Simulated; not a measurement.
# CH2P2 (SMILES P#CP) at PBE0/STO-3G

What is the electronic atomisation energy of CH2P2 at PBE0/STO-3G? 

The calculation is run with an electronic-structure code.

47 further runs of the same task are left out: 1 that didn't finish, 46 set aside as unsound or not needed.

### 1 The system as given

The species is CH2P2 (5 atoms), meant as a singlet with charge 0. SMILES: `P#CP`. The coordinates come from a GFN2-xTB relaxation.

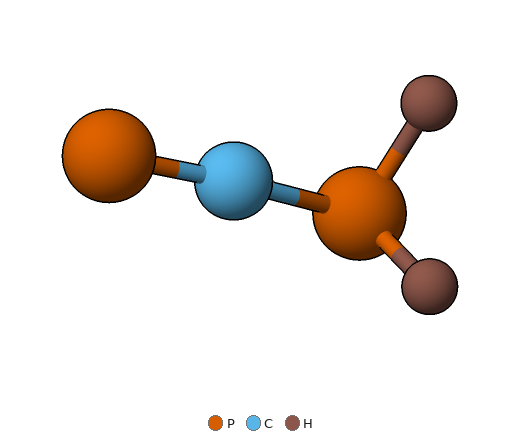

The structure, seen from a chosen angle (phosphorus orange, carbon blue, hydrogen brown).

### 2 A single-point energy at PBE0/STO-3G

run.yaml

```yaml
crystal:
  periodic: [false, false, false]
  atoms:
    - symbol: P
      position_ang: [-0.184270, -1.526160, 1.855470]
    - symbol: C
      position_ang: [-0.179400, -0.463280, 0.711510]
    - symbol: P
      position_ang: [-0.345190, 0.838030, -0.445400]
    - symbol: H
      position_ang: [-0.313860, 0.025160, -1.585910]
    - symbol: H
      position_ang: [1.022730, 1.126250, -0.535670]
basis:
  gaussian: {orbitals: STO-3G}
hamiltonian: {xc: {name: PBE0}}
accuracy: high
```

Started as:

```sh
dft run run.yaml --threads 1 --pin off --max-ram 2610MiB --events-out events.jsonl --progress --plain --runs-dir runs
```

The program printed:

```text
Warning: RAYON_NUM_THREADS=1 ignored (pool sized by the plan → 1); use --threads N
Functional definition: PBE0
  name "PBE0"
  parameter a = 0.25
  parameter kappa = 0.804
  parameter beta = 0.06672455060314922
  exchange = (1 - a)*pbe_x(kappa = kappa, mu = beta*pi^2/3) + a*exact_x
  correlation = pbe_c(beta = beta)
450 factors; integrals over basis functions are off by at most 1.4e-8 eV
mean field evaluation 1: about -19413.1636 eV, gradient 1.8e1 eV
mean field evaluation 2: about -19408.2593 eV, gradient 4.4e1 eV
mean field evaluation 4: about -19414.0165 eV, gradient 5.7e-1 eV
mean field evaluation 8: about -19413.9760 eV, gradient 1.0e-2 eV
mean field evaluation 16: about -19413.9760 eV, gradient 5.5e-8 eV
mean field -19413.97602752 eV, -713.4504597458 hartree, gradient 4.7e-9 eV, S^2 0.000000; 0 other end points of the search recorded, 0 dependent functions left out
reference -19413.97602882 eV, -713.4504597934 hartree; 19, 19 occupied and 6, 6 virtual orbitals, 450 factors
Total energy: -19413.97602882 eV, -713.4504597934 hartree
```

It took 1.4 s on 1 thread of Arm Neoverse V1, shared host; peak memory 0.099 GiB.

### 3 The C atom, same level

molecule.yaml

```yaml
crystal:
  periodic: [false, false, false]
  atoms:
    - {symbol: C, position_ang: [0.000000, 0.000000, 0.000000]}
basis:
  gaussian:
    orbitals: STO-3G
magnetization:
  spin_polarized: true
  initial_magnetization: 2
hamiltonian:
  xc: pbe0
accuracy: high
```

Started as:

```sh
dft run molecule.yaml --threads 1 --pin off --max-ram 2610MiB --events-out events.jsonl --progress --plain --runs-dir runs
```

The program printed (excerpt; [...] marks lines left out):

```text
Warning: RAYON_NUM_THREADS=1 ignored (pool sized by the plan → 1); use --threads N
[... 7 set-up lines as earlier in the session ...]
15 factors; integrals over basis functions are off by at most 9.8e-10 eV
mean field evaluation 1: about -1015.0788 eV, gradient 4.1e-13 eV
mean field evaluation 2: about -1015.0791 eV, gradient 4.9e-12 eV
mean field -1015.07910690 eV, -37.3034691331 hartree, gradient 0.0e0 eV, S^2 2.000000; 0 other end points of the search recorded, 0 dependent functions left out
reference -1015.07910752 eV, -37.3034691561 hartree; 4, 2 occupied and 1, 3 virtual orbitals, 15 factors
Total energy: -1015.07910752 eV, -37.3034691561 hartree
```

Wall time 0.16 s (1 thread of Arm Neoverse V1, shared host).

### 4 The H atom at the same level

job.yaml

```yaml
crystal:
  periodic: [false, false, false]
  atoms:
    - {symbol: H, position_ang: [0.000000, 0.000000, 0.000000]}
basis:
  gaussian:
    orbitals: STO-3G
magnetization:
  spin_polarized: true
  initial_magnetization: 1
hamiltonian:
  xc: {name: PBE0}
accuracy: high
```

Run the same way, it converges to -0.46651 Eh (log not shown).

### 5 The P atom, same level

run.yaml

```yaml
crystal:
  periodic: [false, false, false]
  atoms:
    - symbol: P
      position_ang: [0.000000, 0.000000, 0.000000]
basis:
  gaussian:
    orbitals: STO-3G
hamiltonian:
  xc: pbe0
accuracy: high
magnetization:
  spin_polarized: true
  initial_magnetization: 3
```

Run the same way, it converges to -337.24015 Eh (log not shown).

### 6 Outcome

At PBE0/STO-3G:

```
                     quantity          value
       molecule: total energy  -713.45046 Eh
         C atom: total energy   -37.30347 Eh
                 C atom: ⟨S²⟩          2.000
         H atom: total energy    -0.46651 Eh
                 H atom: ⟨S²⟩          0.750
         P atom: total energy  -337.24015 Eh
                 P atom: ⟨S²⟩          3.750
electronic atomisation energy      19.964 eV
```

In words: Taking the molecule apart into free atoms costs 19.96 eV (460 kcal/mol), before zero-point energy and without spin-orbit coupling. In a minimal basis such a difference can be off by several eV, whatever the method.
